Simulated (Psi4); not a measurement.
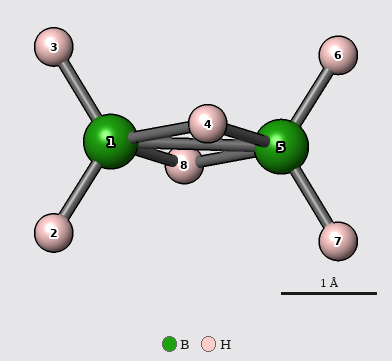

The structure (ball-and-stick view, seen at a tilt; atoms are numbered from 1 in the order of the input). Bond lengths as drawn: B–B 1.81 Å and B–H 1.17 to 1.31 Å.

# Excited-state calculation, with input and output: B2H6

- system: B2H6
- method: TDHF/6-31G*, RHF (Psi4 1.11)

The geometry comes from this level: GFN2-xTB.

## The input (job.py)
```python
import psi4

psi4.set_memory(1600000000)
psi4.set_num_threads(1)
psi4.core.set_output_file('b2h6.out', False)

m = psi4.geometry("""
0 1
B      0.512330    -0.651880     0.361590
H      1.348300    -1.184480    -0.267850
H      0.361730    -0.994490     1.474260
H      0.629670     0.651070     0.285640
B     -0.512660     0.652050    -0.361420
H     -1.347930     1.185240     0.267880
H     -0.360500     0.994270    -1.473760
H     -0.630940    -0.651780    -0.286340
units angstrom
symmetry c1
""")

psi4.set_options(dict(basis='6-31G*', puream=True, scf_type='df', df_basis_scf='cc-pvdz-jkfit', save_jk=True))

from psi4.driver.procrouting.response.scf_response import tdscf_excitations
e_tot, wfn = psi4.energy("scf", return_wfn=True)
states = tdscf_excitations(wfn, states=4, tda=False)
for k, s in enumerate(states, 1):
    print(f"root {k}: {s['EXCITATION ENERGY'] * 27.211386:.4f} eV  f = {s['OSCILLATOR STRENGTH (LEN)']:.4f}  {s['SYMMETRY']}")
print(f'total energy {e_tot:.8f} hartree = {e_tot * 27.211386:.5f} eV')
for k, v in sorted(psi4.core.scalar_variables().items()):
    print(f'{k:45s} {v:18.10f}')
```

Launch command:
```bash
python job.py
```

## Output
```
=> Loading Basis Set <=

    Name: 6-31G*
    Role: ORBITAL
    Keyword: BASIS

         ---------------------------------------------------------
                                   SCF
                              RHF Reference
                        1 Threads,   1525 MiB Core
         ---------------------------------------------------------

  ==> Geometry <==

    Molecular point group: c1
    Full point group: C1

    Geometry (in Angstrom), charge = 0, multiplicity = 1:

       Center              X                  Y                   Z               Mass
    ------------   -----------------  -----------------  -----------------  -----------------
         B            0.512447599236    -0.651940581424     0.361529418576    11.009305360000
         H            1.348417599236    -1.184540581424    -0.267910581424     1.007825032230
         H            0.361847599236    -0.994550581424     1.474199418576     1.007825032230
         H            0.629787599236     0.651009418576     0.285579418576     1.007825032230
         B           -0.512542400764     0.651989418576    -0.361480581424    11.009305360000
         H           -1.347812400764     1.185179418576     0.267819418576     1.007825032230
         H           -0.360382400764     0.994209418576    -1.473820581424     1.007825032230
         H           -0.630822400764    -0.651840581424    -0.286400581424     1.007825032230

  Running in c1 symmetry.

  Rotational constants: A =      2.85857  B =      0.58054  C =      0.53870 [cm^-1]
  Rotational constants: A =  85697.69673  B =  17404.25208  C =  16149.95594 [MHz]
  Nuclear repulsion =   31.952011159395475

  Charge       = 0
  Multiplicity = 1
  Electrons    = 16
  Nalpha       = 8
  Nbeta        = 8

  ==> Algorithm <==

  SCF Algorithm Type is DF.
  DIIS enabled.
  MOM disabled.
  Fractional occupation disabled.
  Guess Type is SAD.
  Energy threshold   = 1.00e-06
  Density threshold  = 1.00e-06
  Integral threshold = 1.00e-12

  ==> Primary Basis <==

  Basis Set: 6-31G*
    Blend: 6-31G*
    Number of shells: 24
    Number of basis functions: 40
    Number of Cartesian functions: 42
    Spherical Harmonics?: true
    Max angular momentum: 2

   => Loading Basis Set <=

    Name: CC-PVDZ-JKFIT
    Role: JKFIT
    Keyword: DF_BASIS_SCF

  ==> Integral Setup <==

  DFHelper Memory: AOs need 0.004 GiB; user supplied 1.118 GiB.
  SCF_SUBTYPE=INCORE selected. In-core MEM_DF algorithm will be used.
  Using in-core AOs.

  ==> MemDFJK: Density-Fitted J/K Matrices <==

    J tasked:                   Yes
    K tasked:                   Yes
    wK tasked:                   No
    Memory [MiB]:              1144
    Algorithm:                 Core
    Schwarz Cutoff:           1E-12
    Mask sparsity (%):       0.0000
    Fitting Condition:        1E-10

   => Auxiliary Basis Set <=

  Basis Set: CC-PVDZ-JKFIT
    Blend: CC-PVDZ-JKFIT
    Number of shells: 102
    Number of basis functions: 278
    Number of Cartesian functions: 312
    Spherical Harmonics?: true
    Max angular momentum: 3

  Minimum eigenvalue in the overlap matrix is 1.0001534983E-02.
  Reciprocal condition number of the overlap matrix is 1.8225540530E-03.
    Using symmetric orthogonalization.

  ==> Pre-Iterations <==

  SCF Guess: Superposition of Atomic Densities via on-the-fly atomic UHF (no occupation information).

   -------------------------
    Irrep   Nso     Nmo
   -------------------------
     A         40      40
   -------------------------
    Total      40      40
   -------------------------

  ==> Iterations <==

                           Total Energy        Delta E     RMS |[F,P]|

   @DF-RHF iter SAD:   -52.17860519297709   -5.21786e+01   0.00000e+00
   @DF-RHF iter   1:   -52.78383727157986   -6.05232e-01   3.91409e-03 DIIS/ADIIS
   @DF-RHF iter   2:   -52.80702278901425   -2.31855e-02   9.87981e-04 DIIS/ADIIS
   @DF-RHF iter   3:   -52.80887762843501   -1.85484e-03   1.74392e-04 DIIS/ADIIS
   @DF-RHF iter   4:   -52.80894740069725   -6.97723e-05   3.61197e-05 DIIS
   @DF-RHF iter   5:   -52.80894973012973   -2.32943e-06   4.27133e-06 DIIS
   @DF-RHF iter   6:   -52.80894977399799   -4.38683e-08   8.56245e-07 DIIS
  Energy and wave function converged.

  ==> Post-Iterations <==

    Orbital Energies [Eh]
    ---------------------

    Doubly Occupied:

       1A     -7.610961     2A     -7.610452     3A     -0.884866
       4A     -0.646992     5A     -0.550689     6A     -0.534388
       7A     -0.531787     8A     -0.472669

    Virtual:

       9A      0.118551    10A      0.231084    11A      0.278924
      12A      0.295939    13A      0.337150    14A      0.341535
      15A      0.356511    16A      0.443599    17A      0.538715
      18A      0.547483    19A      0.580934    20A      0.622229
      21A      0.674963    22A      0.816213    23A      0.875591
      24A      0.921639    25A      1.059982    26A      1.086777
      27A      1.123865    28A      1.197839    29A      1.221166
      30A      1.261297    31A      1.405903    32A      1.538253
      33A      1.570732    34A      1.806024    35A      1.957174
      36A      1.976728    37A      2.046704    38A      2.207183
      39A      2.216239    40A      2.312963

    Final Occupation by Irrep:
              A
    DOCC [     8 ]
    NA   [     8 ]
    NB   [     8 ]

  @DF-RHF Final Energy:   -52.80894977399799

   => Energetics <=

    Nuclear Repulsion Energy =             31.9520111593954752
    One-Electron Energy =                -131.8363100552653293
    Two-Electron Energy =                  47.0753491218718523
    Total Energy =                        -52.8089497739979947

Computation Completed

Properties will be evaluated at   0.000000,   0.000000,   0.000000 [a0]

Properties computed using the SCF density matrix

 Multipole Moments:

 ------------------------------------------------------------------------------------
     Multipole            Electronic (a.u.)      Nuclear  (a.u.)        Total (a.u.)
 ------------------------------------------------------------------------------------

 L = 1.  Multiply by 2.5417464519 to convert [e a0] to [Debye]
 Dipole X            :         -0.0011962            0.0010612           -0.0001350
 Dipole Y            :          0.0007845           -0.0005467            0.0002378
 Dipole Z            :          0.0007759           -0.0005467            0.0002292
 Magnitude           :                                                    0.0003568

 ------------------------------------------------------------------------------------

	total time  =          1 seconds =       0.02 minutes

******************************************************************************************
**********                               WARNING                                **********
**********       The names of excited state variables changed between 1.5       **********
**********     and 1.6. For a quick solution, remove the symmetry specifier     **********
**********   from the variable name. For full details, see 'Notes on Psivars'   **********
**********                        in the documentation.                         **********
******************************************************************************************

         ---------------------------------------------------------
                         TDSCF excitation energies
         ---------------------------------------------------------

  ==> Options <==

     Residual threshold  : 1.0000e-04
     Initial guess       : denominators
     Reference           : RHF
     Solver type         : RPA (Hamiltonian)

  ==> Requested Excitations <==

      4 singlet states with A symmetry

  ==> Seeking the lowest 4 singlet states with A symmetry

                        Generalized Hamiltonian Solver

  ==> Options <==

    Max number of iterations        = 60
    Eigenvector tolerance           = 1.0000e-04
    Max number of expansion vectors = 800

  => Iterations <=
                              Max[D[value]]     Max[|R|]   # vectors
  HamiltonianSolver iter   1:   4.37725e-01  2.92001e-01     16
  HamiltonianSolver iter   2:   2.39331e-02  6.23558e-02     24
  HamiltonianSolver iter   3:   9.98254e-04  1.27660e-02     32
  HamiltonianSolver iter   4:   2.46206e-05  2.93520e-03     40
  HamiltonianSolver iter   5:   7.80815e-07  4.64657e-04     48
  HamiltonianSolver iter   6:   2.18004e-08  8.37735e-05     52      Converged

******************************************************************************************
**********                               WARNING                                **********
**********  Length-gauge rotatory strengths are **NOT** gauge-origin invariant  **********
******************************************************************************************

                                    Excitation Energy         Total Energy        Oscillator Strength             Rotatory Strength
     #   Sym: GS->ES (Trans)        au              eV              au          au (length)    au (velocity)    au (length)    au (velocity)
    ---- -------------------- --------------- --------------- --------------- --------------- --------------- --------------- ---------------
     1        A->A (1 A)       0.30672         8.34634        -52.50223        0.0000          0.0000          0.0000          0.0000
     2        A->A (1 A)       0.35215         9.58246        -52.45680        0.0000          0.0000          0.0000          0.0000
     3        A->A (1 A)       0.35790         9.73889        -52.45105        0.0000          0.0000         -0.0000         -0.0000
     4        A->A (1 A)       0.41277         11.23201       -52.39618        0.4060          0.3872         -0.0000         -0.0000

Contributing excitations and de-excitations
Only contributions with abs(coeff) > 1.00e-01 will be printed:

Excited State    1 (1 A):   0.30672 au   148.55 nm f = 0.0000
  Sums of squares: Xssq =  1.001219e+00; Yssq =  1.219458e-03; Xssq - Yssq =  1.000000e+00
      6a  ->  14a    -0.154722 ( 2.394%)
      8a  ->   9a     0.980028 (96.045%)

Excited State    2 (1 A):   0.35215 au   129.39 nm f = 0.0000
  Sums of squares: Xssq =  1.001622e+00; Yssq =  1.622049e-03; Xssq - Yssq =  1.000000e+00
      7a  ->   9a     0.977746 (95.599%)
      7a  ->  21a     0.109077 ( 1.190%)

Excited State    3 (1 A):   0.35790 au   127.31 nm f = 0.0000
  Sums of squares: Xssq =  1.000594e+00; Yssq =  5.935998e-04; Xssq - Yssq =  1.000000e+00
      6a  ->   9a     0.963698 (92.871%)
      8a  ->  14a    -0.227563 ( 5.179%)

Excited State    4 (1 A):   0.41277 au   110.38 nm f = 0.4060
  Sums of squares: Xssq =  1.005412e+00; Yssq =  5.411661e-03; Xssq - Yssq =  1.000000e+00
      5a  ->   9a     0.979326 (95.908%)

******************************************************************************************
**********                               WARNING                                **********
**********       The names of excited state variables changed between 1.5       **********
**********     and 1.6. For a quick solution, remove the symmetry specifier     **********
**********   from the variable name. For full details, see 'Notes on Psivars'   **********
**********                        in the documentation.                         **********
******************************************************************************************
```

## Standard output
```
root 1: 8.3463 eV  f = 0.0000  A
root 2: 9.5825 eV  f = 0.0000  A
root 3: 9.7389 eV  f = 0.0000  A
root 4: 11.2320 eV  f = 0.4060  A
total energy -52.80894977 hartree = -1437.00472 eV
CURRENT ENERGY                                    -52.8089497740
CURRENT REFERENCE ENERGY                          -52.8089497740
DD SOLVATION ENERGY                                 0.0000000000
HF KINETIC ENERGY                                  53.0090295426
HF POTENTIAL ENERGY                              -105.8179793166
HF TOTAL ENERGY                                   -52.8089497740
HF VIRIAL RATIO                                     1.9962255531
NUCLEAR REPULSION ENERGY                           31.9520111594
ONE-ELECTRON ENERGY                              -131.8363100553
PCM POLARIZATION ENERGY                             0.0000000000
PE ENERGY                                           0.0000000000
SCF ITERATION ENERGY                              -52.8089497740
SCF ITERATIONS                                      6.0000000000
SCF TOTAL ENERGY                                  -52.8089497740
TWO-ELECTRON ENERGY                                47.0753491219
```

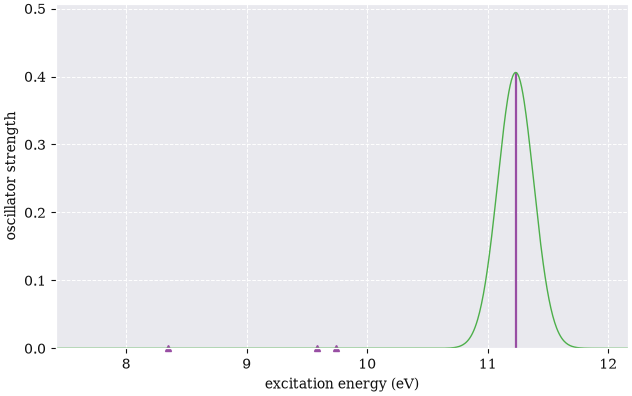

Computed excitations as sticks (degenerate states added up, dark ones marked on the axis), with a Gaussian envelope of 0.35 eV full width at half maximum, scaled to the tallest. Of the 4 states the lowest lies at 8.35 eV (f = 0.000); the strongest line is at 11.23 eV, or 110 nm (f = 0.406).

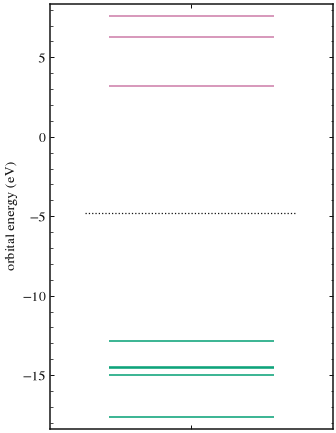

Orbital energies near the frontier; the dotted line parts filled from empty levels, and levels within 0.02 eV of each other stand side by side. Highest filled −12.86 eV, lowest empty 3.23 eV, 16.09 eV apart.

## Summary

```json
{"quantity": "outcome", "value": "converged"}
{"quantity": "total energy", "value": "−52.808950 hartree"}
{"quantity": "basis functions", "value": "40"}
{"quantity": "HOMO", "value": "−12.86 eV"}
{"quantity": "LUMO", "value": "3.23 eV"}
{"quantity": "dipole moment", "value": "0.00 D"}
{"quantity": "lowest excitation", "value": "8.35 eV"}
{"quantity": "hardware", "value": "1 thread of Intel Xeon @ 2.90GHz (Ice Lake), 16 GiB of memory available, shared host"}
{"quantity": "wall time", "value": "3 s"}
{"quantity": "peak memory", "value": "0.19 GiB"}
```
